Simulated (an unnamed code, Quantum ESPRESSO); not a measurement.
# Charging In2O2, 1 layer, part 2 of 5

Wanted: the capacitance of In2O2, 1 layer by the effective screening medium.

Quantum ESPRESSO 7.5; plane-wave DFT, PBE, GBRV ultrasoft pseudopotentials; geometry by the unnamed code with PAW datasets.

So far: Set-up; Relaxation with the unnamed code.

### Step 3. Ground state: charge -0.0281 e

ESM with bc3 puts vacuum below and a metal electrode at the cell's upper end, z = c/2, which holds the counter charge and sets the zero of potential. tot_charge counts missing electrons, so a negative value adds electrons. The energies and forces that the log prints for charged cells are not used here.

Level of this step: plane-wave DFT, PBE, GBRV ultrasoft pseudopotentials (Quantum ESPRESSO 7.5).

Input file q0.in:

```
&control
  prefix = 'q0'
  outdir = './out'
  pseudo_dir = './pseudo'
  calculation = 'scf'
  tprnfor = .true.
/
&system
  ibrav = 0
  nat = 4
  ntyp = 2
  ecutwfc = 40
  ecutrho = 200
  occupations = 'smearing'
  smearing = 'fd'
  degauss = 0.004
  assume_isolated = 'esm'
  esm_bc = 'bc3'
  tot_charge = -0.0281
/
&electrons
  conv_thr = 1e-08
  mixing_beta = 0.4
  electron_maxstep = 120
  mixing_mode = 'local-TF'
/
ATOMIC_SPECIES
  O   15.9990  o_pbe_v1.2.uspp.F.UPF
  In  114.8180  in_pbe_v1.4.uspp.F.UPF
CELL_PARAMETERS angstrom
  3.44925392367647 0.00000000000000 0.00000000000000
  -1.72462696183824 2.98714152200698 0.00000000000000
  0.00000000000000 0.00000000000000 20.67363734690000
ATOMIC_POSITIONS crystal
  O   0.333333333333 0.666666666667 -0.010489371219
  In  -0.000000000000 -0.000000000000 0.027625691806
  In  -0.000000000000 -0.000000000000 0.165857379791
  O   0.333333333333 0.666666666667 0.203972498202
K_POINTS automatic
  24 24 1 0 0 0
```

Run with:

```console
$ OMP_NUM_THREADS=1 mpirun -n 4 pw.x -nk 4 -in q0.in > q0.out
```

Output:

```text
Program PWSCF v.7.5 starts
[citation notice left out]

     Parallel version (MPI & OpenMP), running on       4 processor cores
     Number of MPI processes:                 4
     Threads/MPI process:                     1

     MPI processes distributed on     1 nodes
[...]
Current dimensions of program PWSCF are:
     Max number of different atomic species (ntypx) = 10
     Max number of k-points (npk) =  40000
     Max angular momentum in pseudopotentials (lmaxx) =  4
     Message from routine setup:
     using ibrav=0 with symmetry is DISCOURAGED, use correct ibrav instead

     K-points division:     npool     =       4
     Subspace diagonalization in iterative solution of the eigenvalue problem:
     a serial algorithm will be used

     G-vector sticks info
     --------------------
     sticks:   dense  smooth     PW     G-vecs:    dense   smooth      PW
     Sum         583     475    151                68809    49015    8265

     Using Slab Decomposition

     bravais-lattice index     =            0
     lattice parameter (alat)  =       6.5181  a.u.
     unit-cell volume          =    1437.4557 (a.u.)^3
     number of atoms/cell      =            4
     number of atomic types    =            2
     number of electrons       =        38.03
     number of Kohn-Sham states=           23
     kinetic-energy cutoff     =      40.0000  Ry
     charge density cutoff     =     200.0000  Ry
     scf convergence threshold =      1.0E-08
     mixing beta               =       0.4000
     number of iterations used =            8  local-TF  mixing
     Exchange-correlation=  SLA  PW   PBX  PBC
                           (   1   4   3   4   0   0   0)

     Effective Screening Medium Method
     =================================
     Boundary Conditions: Vacuum-Slab-Metal
     total charge in unit cell        =  -0.0281
     grid points for fit at edges     =        4

     celldm(1)=   6.518145  celldm(2)=   0.000000  celldm(3)=   0.000000
     celldm(4)=   0.000000  celldm(5)=   0.000000  celldm(6)=   0.000000

     crystal axes: (cart. coord. in units of alat)
               a(1) = (   1.000000   0.000000   0.000000 )
               a(2) = (  -0.500000   0.866025   0.000000 )
               a(3) = (   0.000000   0.000000   5.993655 )

     reciprocal axes: (cart. coord. in units 2 pi/alat)
               b(1) = (  1.000000  0.577350 -0.000000 )
               b(2) = (  0.000000  1.154701  0.000000 )
               b(3) = (  0.000000 -0.000000  0.166843 )

     PseudoPot. # 1 for O  read from file:
     ./pseudo/o_pbe_v1.2.uspp.F.UPF
     Pseudo is Ultrasoft + core correction, Zval =  6.0
     Generated by new atomic code, or converted to UPF format
     Using radial grid of  737 points,  5 beta functions with:
                l(1) =   0
                l(2) =   0
                l(3) =   1
                l(4) =   1
                l(5) =   2
     Q(r) pseudized with  8 coefficients,  rinner =    0.900   0.900   0.900
                                                       0.900   0.900

     PseudoPot. # 2 for In read from file:
     ./pseudo/in_pbe_v1.4.uspp.F.UPF
     Pseudo is Ultrasoft + core correction, Zval = 13.0
     Generated by new atomic code, or converted to UPF format
     Using radial grid of  889 points,  6 beta functions with:
                l(1) =   0
                l(2) =   0
                l(3) =   1
                l(4) =   1
                l(5) =   2
                l(6) =   2
     Q(r) pseudized with  6 coefficients,  rinner =    1.400   1.400   1.400
                                                       1.400   1.400

     atomic species   valence    mass     pseudopotential
     O                 6.00    15.99900     O ( 1.00)
     In               13.00   114.81800     In( 1.00)

      6 Sym. Ops. (no inversion) found

   Cartesian axes

     site n.     atom                  positions (alat units)
         1        O      tau(   1) = (  -0.0000000   0.5773503  -0.0628697  )
         2        In     tau(   2) = (   0.0000000   0.0000000   0.1655789  )
         3        In     tau(   3) = (   0.0000000   0.0000000   0.9940919  )
         4        O      tau(   4) = (  -0.0000000   0.5773503   1.2225407  )

     number of k points=    61  Fermi-Dirac smearing, width (Ry)=  0.0040
                       cart. coord. in units 2pi/alat
        k(    1) = (   0.0000000   0.0000000   0.0000000), wk =   0.0034722
        k(    2) = (   0.0000000   0.0481125   0.0000000), wk =   0.0208333
        k(    3) = (   0.0000000   0.0962250   0.0000000), wk =   0.0208333
        k(    4) = (   0.0000000   0.1443376   0.0000000), wk =   0.0208333
        k(    5) = (   0.0000000   0.1924501   0.0000000), wk =   0.0208333
        k(    6) = (   0.0000000   0.2405626   0.0000000), wk =   0.0208333
        k(    7) = (   0.0000000   0.2886751   0.0000000), wk =   0.0208333
        k(    8) = (   0.0000000   0.3367877   0.0000000), wk =   0.0208333
        k(    9) = (   0.0000000   0.3849002   0.0000000), wk =   0.0208333
        k(   10) = (   0.0000000   0.4330127   0.0000000), wk =   0.0208333
[...]
k(   61) = (   0.3333333   0.5773503   0.0000000), wk =   0.0069444

     Dense  grid:    68809 G-vectors     FFT dimensions: (  30,  30, 180)

     Smooth grid:    49015 G-vectors     FFT dimensions: (  27,  27, 160)

     Initial potential from superposition of free atoms

     starting charge      35.0000, renormalised to      38.0281

     negative rho (up, down):  4.413E-04 0.000E+00
     Starting wfcs are   26 randomized atomic wfcs

     Self-consistent Calculation

     iteration #  1     ecut=    40.00 Ry     beta= 0.40
     Davidson diagonalization with overlap
     ethr =  1.00E-02,  avg # of iterations =  5.6

     negative rho (up, down):  4.652E-03 0.000E+00

     total energy              =    -332.03918763 Ry
     estimated scf accuracy    <       2.25012051 Ry

     iteration #  2     ecut=    40.00 Ry     beta= 0.40
[...]
negative rho (up, down):  3.516E-02 0.000E+00

[...]
total energy              =    -331.01361046 Ry
     estimated scf accuracy    <       1.38231783 Ry

     iteration #  3     ecut=    40.00 Ry     beta= 0.40
[...]
c_bands:  1 eigenvalues not converged
     c_bands:  1 eigenvalues not converged
     c_bands:  1 eigenvalues not converged
[...]
negative rho (up, down):  9.946E-03 0.000E+00

[...]
total energy              =    -331.59634028 Ry
     estimated scf accuracy    <       0.00065926 Ry

     iteration # 12     ecut=    40.00 Ry     beta= 0.40
[...]
c_bands:  1 eigenvalues not converged
     c_bands:  2 eigenvalues not converged
     c_bands:  1 eigenvalues not converged
     c_bands:  2 eigenvalues not converged
     c_bands:  2 eigenvalues not converged
     c_bands:  2 eigenvalues not converged
     c_bands:  2 eigenvalues not converged
     c_bands:  2 eigenvalues not converged
     c_bands:  2 eigenvalues not converged
     c_bands:  2 eigenvalues not converged
     c_bands:  1 eigenvalues not converged
     c_bands:  1 eigenvalues not converged
     c_bands:  2 eigenvalues not converged
     c_bands:  2 eigenvalues not converged
     c_bands:  2 eigenvalues not converged
[...]
negative rho (up, down):  1.011E-02 0.000E+00

[...]
total energy              =    -331.59700104 Ry
     estimated scf accuracy    <       0.00074287 Ry

     iteration # 13     ecut=    40.00 Ry     beta= 0.40
[...]
c_bands:  1 eigenvalues not converged
     c_bands:  2 eigenvalues not converged
     c_bands:  1 eigenvalues not converged
     c_bands:  1 eigenvalues not converged
[...]
negative rho (up, down):  8.077E-03 0.000E+00

[...]
total energy              =    -331.59697633 Ry
     estimated scf accuracy    <       0.00086598 Ry

     iteration # 14     ecut=    40.00 Ry     beta= 0.40
[...]
c_bands:  1 eigenvalues not converged
     c_bands:  1 eigenvalues not converged
     c_bands:  2 eigenvalues not converged
     c_bands:  2 eigenvalues not converged
     c_bands:  1 eigenvalues not converged
[...]
negative rho (up, down):  7.718E-03 0.000E+00

[...]
total energy              =    -331.59652878 Ry
     estimated scf accuracy    <       0.00114642 Ry

[...]
iteration # 22     ecut=    40.00 Ry     beta= 0.40
[...]
c_bands:  1 eigenvalues not converged
     c_bands:  1 eigenvalues not converged
     c_bands:  1 eigenvalues not converged
     c_bands:  1 eigenvalues not converged
     c_bands:  1 eigenvalues not converged
     c_bands:  1 eigenvalues not converged
     c_bands:  1 eigenvalues not converged
     c_bands:  1 eigenvalues not converged
     c_bands:  1 eigenvalues not converged
[...]
negative rho (up, down):  3.227E-04 0.000E+00

[...]
total energy              =    -331.59268941 Ry
     estimated scf accuracy    <       0.00000285 Ry

     iteration # 23     ecut=    40.00 Ry     beta= 0.40
[...]
c_bands:  1 eigenvalues not converged
[...]
negative rho (up, down):  3.678E-04 0.000E+00

[...]
total energy              =    -331.59281543 Ry
     estimated scf accuracy    <       0.00000319 Ry

     iteration # 24     ecut=    40.00 Ry     beta= 0.40
[...]
negative rho (up, down):  2.870E-04 0.000E+00

[...]
total energy              =    -331.59290514 Ry
     estimated scf accuracy    <       0.00000099 Ry

     iteration # 25     ecut=    40.00 Ry     beta= 0.40
[...]
negative rho (up, down):  2.575E-04 0.000E+00

[...]
total energy              =    -331.59288115 Ry
     estimated scf accuracy    <       0.00000110 Ry

     iteration # 26     ecut=    40.00 Ry     beta= 0.40
[...]
negative rho (up, down):  2.654E-04 0.000E+00

[...]
total energy              =    -331.59289593 Ry
     estimated scf accuracy    <       0.00000025 Ry

     iteration # 27     ecut=    40.00 Ry     beta= 0.40
[...]
negative rho (up, down):  2.686E-04 0.000E+00

[...]
total energy              =    -331.59286883 Ry
     estimated scf accuracy    <       0.00000005 Ry

     iteration # 28     ecut=    40.00 Ry     beta= 0.40
[...]
negative rho (up, down):  2.687E-04 0.000E+00

[...]
total energy              =    -331.59287021 Ry
     estimated scf accuracy    <       0.00000002 Ry

     iteration # 29     ecut=    40.00 Ry     beta= 0.40
[...]
negative rho (up, down):  2.679E-04 0.000E+00

[...]
End of self-consistent calculation

          k = 0.0000 0.0000 0.0000 (  6211 PWs)   bands (ev):

   -21.4538 -21.3730 -17.3112 -17.3112 -17.2494 -17.2494 -17.2378 -17.0442
   -17.0442 -16.8732 -16.8732 -16.7477  -9.5047  -6.6545  -5.5161  -5.5161
    -5.4269  -5.4269  -4.5323  -3.4270  -0.5252   0.9834   2.1767

          k = 0.0000 0.0481 0.0000 (  6207 PWs)   bands (ev):

   -21.4511 -21.3704 -17.3196 -17.3067 -17.2496 -17.2447 -17.2159 -17.0457
   -17.0441 -16.8775 -16.8736 -16.7392  -9.4856  -6.6672  -5.5928  -5.5313
    -5.4998  -5.4417  -4.4961  -3.3324  -0.4702   1.0117   2.2005

          k = 0.0000 0.0962 0.0000 (  6203 PWs)   bands (ev):

   -21.4433 -21.3629 -17.3335 -17.2937 -17.2372 -17.2310 -17.1752 -17.0492
   -17.0440 -16.8879 -16.8748 -16.7166  -9.4304  -6.7166  -5.7835  -5.6748
    -5.5759  -5.4849  -4.4138  -3.0862  -0.3139   1.1000   2.2746

          k = 0.0000 0.1443 0.0000 (  6195 PWs)   bands (ev):

   -21.4314 -21.3514 -17.3428 -17.2736 -17.2134 -17.2093 -17.1314 -17.0479
   -17.0428 -16.9002 -16.8763 -16.6842  -9.3458  -6.8354  -6.0294  -5.8570
    -5.6467  -5.5534  -4.3212  -2.7518  -0.0796   1.2457   2.3951

          k = 0.0000 0.1925 0.0000 (  6185 PWs)   bands (ev):

   -21.4167 -21.3373 -17.3450 -17.2492 -17.1812 -17.1808 -17.1088 -17.0391
   -17.0174 -16.9108 -16.8779 -16.6451  -9.2446  -7.0508  -6.2953  -5.9655
    -5.7390  -5.6423  -4.2341  -2.3719   0.1961   1.4494   2.5617

          k = 0.0000 0.2406 0.0000 (  6171 PWs)   bands (ev):

   -21.4007 -21.3219 -17.3410 -17.2238 -17.1495 -17.1454 -17.1101 -17.0307
   -16.9532 -16.9155 -16.8788 -16.6015  -9.1473  -7.3434  -6.5419  -5.9947
    -5.8465  -5.7451  -4.1569  -1.9701   0.4505   1.7025   2.7608

[...]
the Fermi energy is    -3.2265 ev

!    total energy              =    -331.59287184 Ry
     estimated scf accuracy    <          8.9E-09 Ry
     smearing contrib. (-TS)   =      -0.00010253 Ry
     internal energy E=F+TS    =    -331.59276932 Ry

     The total energy is F=E-TS. E is the sum of the following terms:
     one-electron contribution =  -13756.37836902 Ry
     hartree contribution      =    6892.12321505 Ry
     xc contribution           =     -90.22665971 Ry
     ewald contribution        =    6622.88904436 Ry

     convergence has been achieved in  29 iterations

     negative rho (up, down):  2.679E-04 0.000E+00

     Forces acting on atoms (cartesian axes, Ry/au):

     atom    1 type  1   force =     0.00000000    0.00000000    0.00317728
     atom    2 type  2   force =     0.00000000    0.00000000   -0.00361170
     atom    3 type  2   force =     0.00000000   -0.00000000   -0.00287476
     atom    4 type  1   force =     0.00000000    0.00000000    0.00353653

     Total force =     0.006627     Total SCF correction =     0.000369

[...]
=------------------------------------------------------------------------------=
   JOB DONE.
=------------------------------------------------------------------------------=
[...]
```

This step gave:

```
Fermi energy                                                   : -3.227 eV
vacuum line at the lower end of the cell, over the Fermi level : 5.962 eV
slope of the potential above                                   : -0.4935 eV/Å
vacuum line at the upper end of the cell, over the Fermi level : 3.226 eV
```

Electrostatic potential energy of an electron; zero at the Fermi level. The potential energy, planar mean by z:

| z (Å) | potential energy, planar mean (eV) |
| --- | --- |
| -10 | 5.96 |
| -8 | 5.96 |
| -6 | 5.96 |
| -4 | 5.96 |
| -2 | 5.90 |
| 0 | -12.5 |
| 2 | 2.34 |
| 4 | -12.6 |
| 6 | 5.29 |
| 8 | 4.38 |
| 10 | 3.39 |

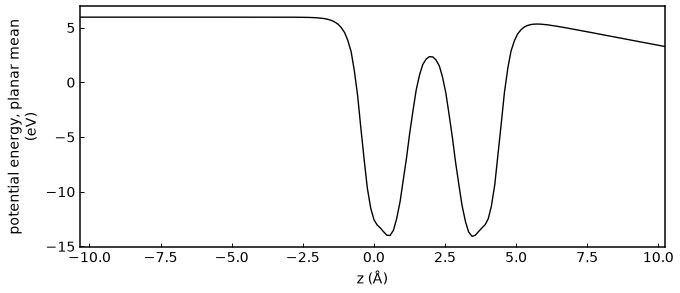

Potential energy, planar mean, plotted against z.

The run needed 29 iterations to bring the estimated error under 1e-08 Ry.

Inside the slab this potential holds the local part of the pseudopotentials, which can be repulsive at the nuclei; only its value in the vacuum has a meaning of its own.

Gauss's law asks for a slope of 180.95 q/A = -0.493 eV/Å in the gap; the run gives -0.494.

### Step 4. Self-consistent run: charge -0.0141 e

The charge is stepped; where the run before has converged, its density is the start.

q1.in is the input of step 3 with these lines changed:

```diff
@@ -1,3 +1,3 @@
 &control
-  prefix = 'q0'
+  prefix = 'q1'
   outdir = './out'
@@ -18,3 +18,3 @@
   esm_bc = 'bc3'
-  tot_charge = -0.0281
+  tot_charge = -0.0141
 /
@@ -25,2 +25,3 @@
   mixing_mode = 'local-TF'
+  startingpot = 'file'
 /
```

Run with:

```console
$ cp -r out/q0.save out/q1.save
$ OMP_NUM_THREADS=1 mpirun -n 4 pw.x -nk 4 -in q1.in > q1.out
```

Output:

```text
[banner, memory and clock lines left out]
Program PWSCF v.7.5 starts
[...]
Message from routine setup:
[...]
number of electrons       =        38.01
     number of Kohn-Sham states=           23
     kinetic-energy cutoff     =      40.0000  Ry
     charge density cutoff     =     200.0000  Ry
[...]
number of k points=    61  Fermi-Dirac smearing, width (Ry)=  0.0040
[...]
Dense  grid:    68809 G-vectors     FFT dimensions: (  30,  30, 180)
[...]
The initial density is read from file :
[...]
negative rho (up, down):  2.678E-04 0.000E+00
     Starting wfcs are   26 randomized atomic wfcs
[...]
negative rho (up, down):  2.023E-04 0.000E+00
[...]
estimated scf accuracy    <       0.01179819 Ry
[...]
negative rho (up, down):  2.526E-04 0.000E+00
[...]
estimated scf accuracy    <       0.00527271 Ry
[...]
negative rho (up, down):  4.889E-04 0.000E+00
[...]
estimated scf accuracy    <       0.00123999 Ry
[...]
negative rho (up, down):  4.131E-04 0.000E+00
[...]
estimated scf accuracy    <       0.00013051 Ry
[...]
negative rho (up, down):  2.654E-04 0.000E+00
[...]
estimated scf accuracy    <       0.00010527 Ry
[...]
negative rho (up, down):  1.497E-04 0.000E+00
[...]
estimated scf accuracy    <       0.00004931 Ry
[...]
negative rho (up, down):  1.432E-04 0.000E+00
[...]
estimated scf accuracy    <       0.00001921 Ry
[...]
negative rho (up, down):  1.102E-04 0.000E+00
[...]
estimated scf accuracy    <       0.00000848 Ry
[...]
negative rho (up, down):  8.488E-05 0.000E+00
[...]
estimated scf accuracy    <       0.00000410 Ry
[...]
negative rho (up, down):  9.656E-05 0.000E+00
[...]
estimated scf accuracy    <       0.00000290 Ry
[...]
negative rho (up, down):  1.887E-04 0.000E+00
[...]
estimated scf accuracy    <       0.00000235 Ry
[...]
negative rho (up, down):  1.618E-04 0.000E+00
[...]
estimated scf accuracy    <       0.00000208 Ry
[...]
negative rho (up, down):  2.140E-04 0.000E+00
[...]
estimated scf accuracy    <       0.00000039 Ry
[...]
negative rho (up, down):  2.249E-04 0.000E+00
[...]
estimated scf accuracy    <       0.00000015 Ry
[...]
negative rho (up, down):  2.358E-04 0.000E+00
[...]
estimated scf accuracy    <       0.00000014 Ry
[...]
negative rho (up, down):  2.573E-04 0.000E+00
[...]
estimated scf accuracy    <       0.00000003 Ry
[...]
negative rho (up, down):  2.598E-04 0.000E+00
[...]
estimated scf accuracy    <       0.00000002 Ry
[...]
negative rho (up, down):  2.737E-04 0.000E+00
[...]
estimated scf accuracy    <       0.00000001 Ry
[...]
negative rho (up, down):  2.728E-04 0.000E+00
[...]
estimated scf accuracy    <       0.00000001 Ry
[...]
negative rho (up, down):  2.763E-04 0.000E+00
[...]
the Fermi energy is    -4.6565 ev
!    total energy              =    -331.58881432 Ry
     estimated scf accuracy    <          2.3E-09 Ry
     smearing contrib. (-TS)   =      -0.00008547 Ry
     internal energy E=F+TS    =    -331.58872885 Ry
[...]
one-electron contribution =  -13752.65021450 Ry
     hartree contribution      =    6888.39168938 Ry
     xc contribution           =     -90.21924809 Ry
     ewald contribution        =    6622.88904436 Ry
     convergence has been achieved in  20 iterations
     negative rho (up, down):  2.763E-04 0.000E+00
[...]
Total force =     0.003737     Total SCF correction =     0.000155
[...]
```

Numbers from this step:

* Fermi energy: -4.657 eV
* vacuum line at the lower end of the cell, over the Fermi level: 6.032 eV
* slope of the potential above: -0.2477 eV/Å
* vacuum line at the upper end of the cell, over the Fermi level: 4.656 eV

The electrode's potential over the Fermi level goes from 3.226 to 4.656 eV, the far face's from 5.962 to 6.032 eV.

(Part 2 of 5 ends here.)

[Logs are printed without paths, hosts, clocks, repeated set-up lines and the standing remarks that a program may print on its own settings, such as how far it seeks lower states.]

[Hosts, paths, dates, database ids (printed as entryN), source tags and the programs' standing remarks are cut or masked in the printed files.]

[Maps of the electrostatic potential energy from the unnamed code leave out the sawtooth potential of an applied field or a dipole correction, so their vacuum need not be flat; planar profiles and work functions include it.]
